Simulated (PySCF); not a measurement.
C₆H₁₀FO (doublet)

The calculation's input:

```
{"job": {"kind": "epr", "basis": "pcH-1"}, "charge": 0, "multiplicity": 2}
F     -1.389113    -0.612739    -1.448850
C     -1.236309    -0.795553    -0.081977
C     -1.154185     0.564301     0.608958
C     -0.242659     1.569439    -0.123150
C      1.199279     1.251252    -0.049854
C      1.702748    -0.119509    -0.287436
O      1.138287    -1.077654     0.616095
C     -0.020010    -1.712573     0.164506
H     -2.145668    -1.324695     0.231091
H     -0.793083     0.405709     1.625643
H     -2.158173     0.990667     0.654171
H     -0.569637     1.591203    -1.173620
H     -0.420572     2.563350     0.291060
H      1.895488     2.022288     0.225307
H      2.782146    -0.164270    -0.120873
H      1.494599    -0.452518    -1.319473
H     -0.266658    -2.432624     0.948614
H      0.174761    -2.259757    -0.771869
```

Launched as:

```sh
OMP_NUM_THREADS=1 python probes_run.py task.json out
```

Geometry: GFN2-xTB.

Theory: UKS B3LYP, pcH-1 on C F H O, non-relativistic, mean-field spin-orbit, GIAO (PySCF 2.14.0, density-fitted response routines).

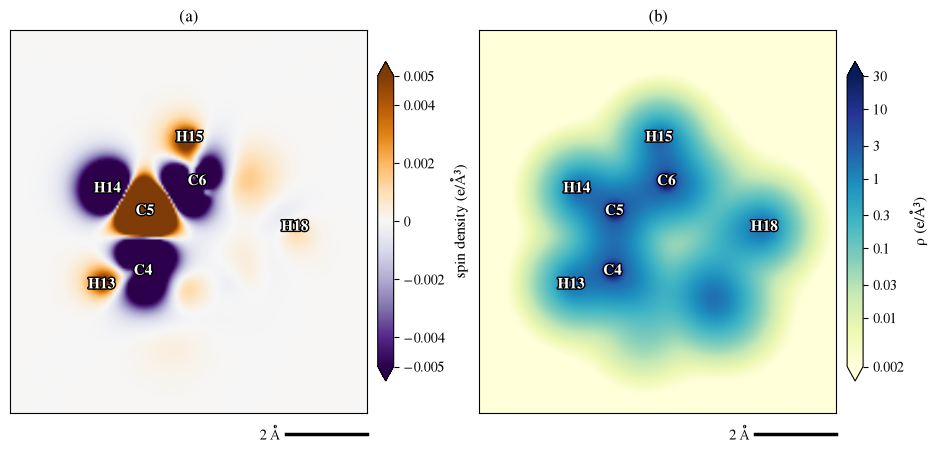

Figure 1. (a) spin density; (b) electron density on the plane of atoms C4, C5 and C6.

Question: Interpret the plot.

Answer:
- The section cuts through C and H sites.
- C–C (1.48 Å): the density is about 1.8 e/Å³ at the midpoint.
- C–H (1.07 Å): the density is about 2 e/Å³ at the midpoint.
- The unpaired spin (1 electron) lies mostly on C5 (about 0.7), in electrons by Hirshfeld's partition.

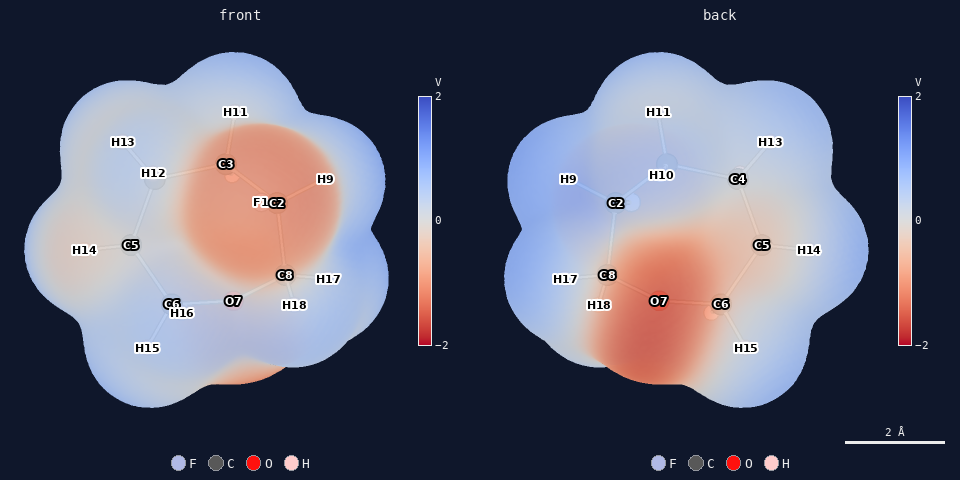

Figure 2. The electrostatic potential painted on the density surface at 0.002 e/bohr³, seen from the front and from behind; the colour scale runs from red (negative) to blue (positive).

Question: Describe the electrostatic potential map.

Answer: The most negative region (about −1.5 V) lies over O7, the most positive (about +0.9 V) over H9. O7 is a likely acceptor of a hydrogen bond.

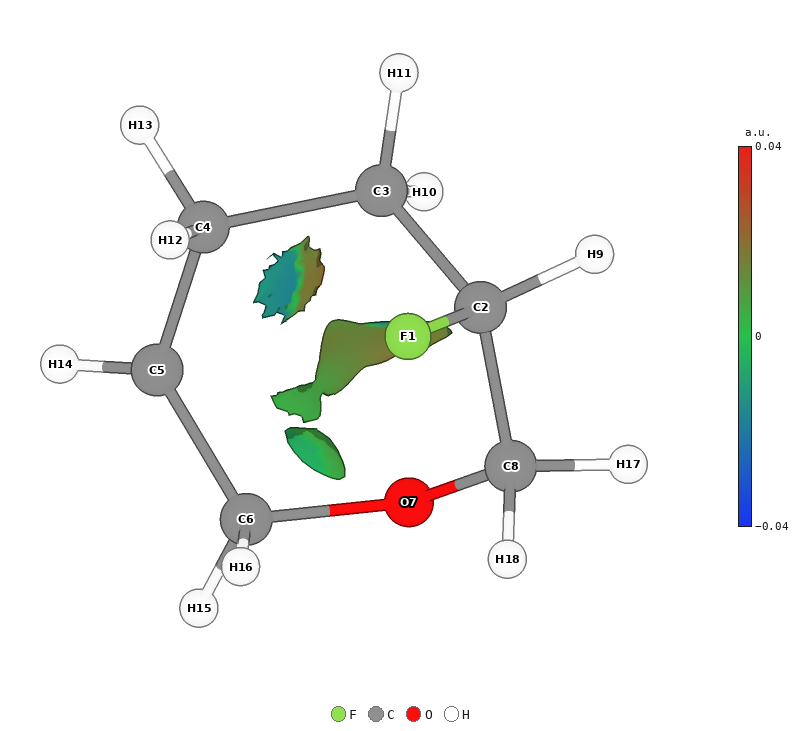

Figure 3. Non-covalent interaction (NCI) plot: the surface where the reduced density gradient is 0.5, for densities under 0.05 a.u., coloured by sign(λ₂)ρ; seen at a tilt.

Question: What holds or crowds the atoms apart from the covalent bonds?

Answer: Between H12 and C4 on one side and F1 and C2 on the other: a weak contact, attractive (blue-green) on one side and crowded (olive to red) on the other; between O7 and C8 on one side and C3 and H10 on the other: a weak contact (green); between H16 and C6 on one side and F1 and C2 on the other: a weak contact (green).

Timing: the PySCF run behind this (18 atoms in its input) needed 3.7 min of wall time on one thread of Intel Xeon at 2.5 GHz, with a peak memory of 0.98 GiB. The host was shared with other jobs.
